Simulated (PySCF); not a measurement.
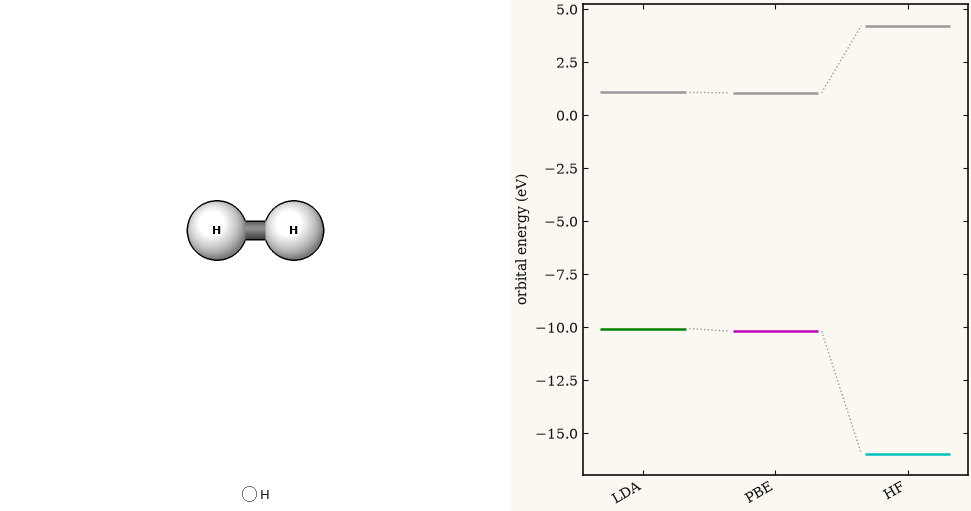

Frontier orbital energies of H₂ (dihydrogen) at one geometry, def2-SVPD, PySCF, at a PBE0-D3(BJ)/def2-SVP geometry (no frequency check). Empty levels are grey, levels within 0.1 eV stand side by side; all columns show the same few orbitals around the gap. Dotted lines join the HOMOs and the LUMOs.

### Compare the HOMO-LUMO separations.

The separation grows from 11.14 eV (LDA) to 20.18 eV (HF).

| level | HOMO (eV) | LUMO (eV) | separation (eV) |
| --- | --- | --- | --- |
| LDA | −10.05 | 1.08 | 11.14 |
| PBE | −10.18 | 1.06 | 11.24 |
| HF | −15.95 | 4.23 | 20.18 |

Limits of at least one run: empty levels above zero depend strongly on the basis.

Timing: 3 timed runs behind this (inputs of 2 atoms) needed 0.07 to 0.17 s of wall time each, on one thread of Arm Neoverse V1. The hosts were shared with other jobs.
